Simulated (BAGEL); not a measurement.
**HF/STO-3G (density fitting with qzvpp-jkfit) run of C2H3N (isocyanomethane)**

What is the energy change on altering one bond length of C2H3N (isocyanomethane) at HF/STO-3G (density fitting with qzvpp-jkfit)? 

Program for the calculation: BAGEL 1.2.2.

16 further runs of the same task are left out: 1 that didn't finish, 15 set aside as unsound or not needed.

**1. The system as given**

C2H3N has 6 atoms, charge 0, and is taken as a singlet. As SMILES, `[C-]#[N+]C`. The shape is that of a GFN2-xTB optimisation.

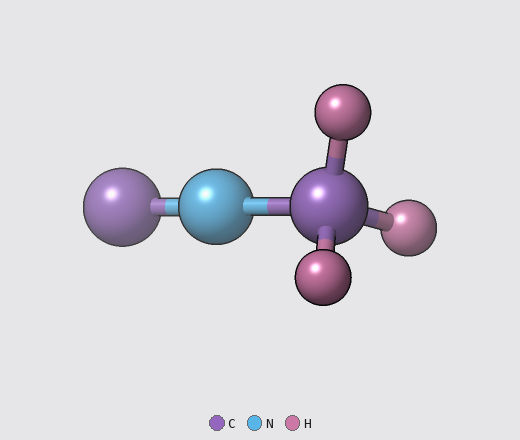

The structure, seen from a chosen angle (carbon purple, nitrogen blue, hydrogen pink).

**2. A single-point energy at HF/STO-3G (density fitting with qzvpp-jkfit)**

Contents of job.json:

```json
{ "bagel": [

{
  "title": "molecule",
  "basis": "sto-3g",
  "df_basis": "qzvpp-jkfit",
  "angstrom": true,
  "geometry": [
    { "atom": "C", "xyz": [       0.795140,      -1.710370,       0.877810 ] },
    { "atom": "N", "xyz": [       0.349100,      -0.756470,       0.387710 ] },
    { "atom": "C", "xyz": [      -0.182290,       0.392490,      -0.201380 ] },
    { "atom": "H", "xyz": [      -1.130340,       0.148150,      -0.683830 ] },
    { "atom": "H", "xyz": [       0.517240,       0.775730,      -0.946310 ] },
    { "atom": "H", "xyz": [      -0.348860,       1.150470,       0.566000 ] }
  ]
},

{
  "title": "hf"
},

{
  "title": "print",
  "file": "orbitals.molden",
  "orbitals": true
}

]}
```

The run is started by

```console
BAGEL_NUM_THREADS=1 BAGEL job.json > job.out
```

Log:

```text
* using 1 threads per process

  ===============================================================
  ===============================================================

  *** Geometry ***

  { "atom" : "C", "xyz" : [      1.502597,     -3.232131,      1.658820 ] },
  { "atom" : "N", "xyz" : [      0.659703,     -1.429521,      0.732666 ] },
  { "atom" : "C", "xyz" : [     -0.344478,      0.741699,     -0.380553 ] },
  { "atom" : "H", "xyz" : [     -2.136033,      0.279963,     -1.292251 ] },
  { "atom" : "H", "xyz" : [      0.977442,      1.465917,     -1.788267 ] },
  { "atom" : "H", "xyz" : [     -0.659250,      2.174073,      1.069585 ] },

  Number of auxiliary basis functions:      281

  Since a DF basis is specified, we compute 2- and 3-index integrals:
    o Being stored without compression. Storage requirement is 0.001 GB

  Number of basis functions:       18
  Number of electrons      :       22

    * METHOD: MOLECULE                             0.05

  *** RHF ***

  === Nuclear Repulsion ===
    60.6462681906

      * DIIS with orbital gradients will be used.

  === RHF iteration (sto-3g) ===
      0       -130.20781278          0.01406878           0.00
      1       -130.22754348          0.00594561           0.00
      2       -130.23031439          0.00226121           0.00
      3       -130.23075301          0.00033173           0.00
      4       -130.23077598          0.00006649           0.00
      5       -130.23077690          0.00000806           0.00
      6       -130.23077691          0.00000080           0.00
      7       -130.23077691          0.00000010           0.00
      8       -130.23077691          0.00000005           0.00
      9       -130.23077691          0.00000001           0.00
    * SCF iteration converged.

    * Permanent dipole moment:
           (    0.426534,    -0.919639,     0.471779) a.u.

    * METHOD: HF                                   0.06

    * METHOD: PRINT                                0.00

  ===============================================================
```

Run time: 0.22 s. Hardware: 1 thread of Arm Neoverse V1, shared host.

**3. The distorted shape**

Contents of job.json:

```json
{ "bagel": [

{
  "title": "molecule",
  "basis": "sto-3g",
  "df_basis": "qzvpp-jkfit",
  "angstrom": true,
  "geometry": [
    { "atom": "C", "xyz": [    1.079570,   -1.637064,    1.022553 ] },
    { "atom": "N", "xyz": [    0.633530,   -0.683164,    0.532453 ] },
    { "atom": "C", "xyz": [    0.102140,    0.465796,   -0.056637 ] },
    { "atom": "H", "xyz": [   -1.130340,    0.148150,   -0.683830 ] },
    { "atom": "H", "xyz": [    0.801670,    0.849036,   -0.801567 ] },
    { "atom": "H", "xyz": [   -0.064430,    1.223776,    0.710743 ] }
  ]
},
{
  "title": "hf"
},
{
  "title": "print",
  "file": "orbitals.molden",
  "orbitals": true
}

]}
```

The run is started by

```console
BAGEL_NUM_THREADS=1 BAGEL job.json > job.out
```

Log:

```text
* using 1 threads per process

  ===============================================================
  ===============================================================

  *** Geometry ***

  { "atom" : "C", "xyz" : [      2.040092,     -3.093603,      1.932345 ] },
  { "atom" : "N", "xyz" : [      1.197198,     -1.290993,      1.006190 ] },
  { "atom" : "C", "xyz" : [      0.193017,      0.880227,     -0.107028 ] },
  { "atom" : "H", "xyz" : [     -2.136033,      0.279963,     -1.292251 ] },
  { "atom" : "H", "xyz" : [      1.514937,      1.604446,     -1.514742 ] },
  { "atom" : "H", "xyz" : [     -0.121755,      2.312601,      1.343110 ] },

  Number of auxiliary basis functions:      281

  Since a DF basis is specified, we compute 2- and 3-index integrals:
    o Being stored without compression. Storage requirement is 0.001 GB

  Number of basis functions:       18
  Number of electrons      :       22

    * METHOD: MOLECULE                             0.05

  *** RHF ***

  === Nuclear Repulsion ===
    59.6232687927

      * DIIS with orbital gradients will be used.

  === RHF iteration (sto-3g) ===
      0       -130.14698840          0.01581215           0.00
      1       -130.17040634          0.00701758           0.00
      2       -130.17421032          0.00235007           0.00
      3       -130.17469551          0.00047158           0.00
      4       -130.17472947          0.00006630           0.00
      5       -130.17473036          0.00001110           0.00
      6       -130.17473038          0.00000258           0.00
      7       -130.17473038          0.00000114           0.00
      8       -130.17473039          0.00000046           0.00
      9       -130.17473039          0.00000013           0.00
     10       -130.17473039          0.00000003           0.00
     11       -130.17473039          0.00000001           0.00
     12       -130.17473039          0.00000000           0.00
    * SCF iteration converged.

    * Permanent dipole moment:
           (    0.415369,    -0.901381,     0.460874) a.u.

    * METHOD: HF                                   0.06

    * METHOD: PRINT                                0.00

  ===============================================================
```

Wall time 0.24 s (1 thread of Arm Neoverse V1, shared host).

**4. Summary of results**

At HF/STO-3G (density fitting with qzvpp-jkfit):

```
                                                         quantity          value
                                        first shape: total energy  -130.23078 Eh
                                       first shape: dipole moment         2.84 D
                                         first shape: HOMO energy      -10.43 eV
                                         first shape: LUMO energy       10.06 eV
                                       first shape: HOMO–LUMO gap       20.49 eV
                                    distorted shape: total energy  -130.17473 Eh
                                   distorted shape: dipole moment         2.78 D
                                     distorted shape: HOMO energy      -10.44 eV
                                     distorted shape: LUMO energy        8.97 eV
                                   distorted shape: HOMO–LUMO gap       19.41 eV
energy change with the C3–H4 bond stretched from 1.091 to 1.419 Å       1.525 eV
```

What this shows: With the C3–H4 bond stretched from 1.091 to 1.419 Å the energy rises by 1.53 eV (35 kcal/mol). The first shape isn't relaxed at this level, so the change isn't measured from a minimum. The minimal basis adds a large error of its own.
